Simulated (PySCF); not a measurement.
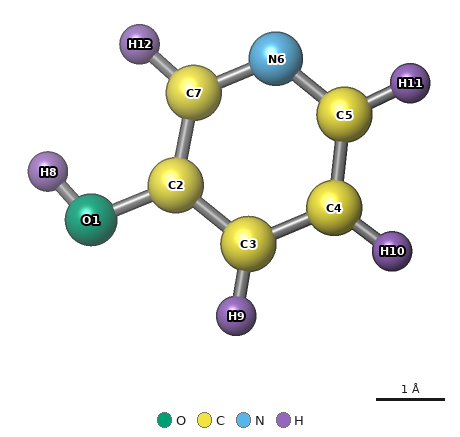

C₅H₅NO, before the relaxation. The picture is a ball-and-stick view, seen face on.

The start comes from GFN2-xTB.

Computed with PBE0-D3(BJ)/def2-SVP geometry optimisation, gas phase in PySCF.

```xyz
12

O     2.2224    0.7135   -0.3709
C     0.9665    0.2549   -0.1405
C    -0.1209    1.0743   -0.4358
C    -1.3948    0.5952   -0.1952
C    -1.5380   -0.6821    0.3294
N    -0.5107   -1.4632    0.6108
C     0.7070   -1.0098    0.3832
H     2.8701    0.0443   -0.1179
H     0.0544    2.0578   -0.8427
H    -2.2599    1.2027   -0.4115
H    -2.5130   -1.1017    0.5347
H     1.5182   -1.6864    0.6304
```

What does the optimiser find from here?

Answer. The atom that moves furthest after the best rigid fit is H12 (0.035 Å). By element the largest moves are H 0.035 Å, N 0.013 Å, C 0.011 Å, O 0.004 Å. Near-neighbour distances that change, for instance: C5–H11 1.081 → 1.095 Å, C3–H9 1.079 → 1.092 Å, O1–C2 1.357 → 1.346 Å, C5–N6 1.321 → 1.329 Å. After 4 geometry steps the energy has fallen by 2.89 kJ/mol. The largest force component goes from 0.64 to 0.01 eV/Å.

Final geometry:

```xyz
12

O     2.2195    0.7118   -0.3692
C     0.9736    0.2571   -0.1407
C    -0.1151    1.0798   -0.4376
C    -1.3938    0.5934   -0.1949
C    -1.5447   -0.6904    0.3330
N    -0.5094   -1.4747    0.6161
C     0.7126   -1.0150    0.3860
H     2.8577    0.0350   -0.1169
H     0.0608    2.0758   -0.8492
H    -2.2709    1.2062   -0.4139
H    -2.5416   -1.0972    0.5333
H     1.5526   -1.6825    0.6279
```

The PBE0-D3(BJ)/def2-SVP geometry optimisation behind this (12 atoms in its input) took 26 s of wall time on one thread (processor not recorded).
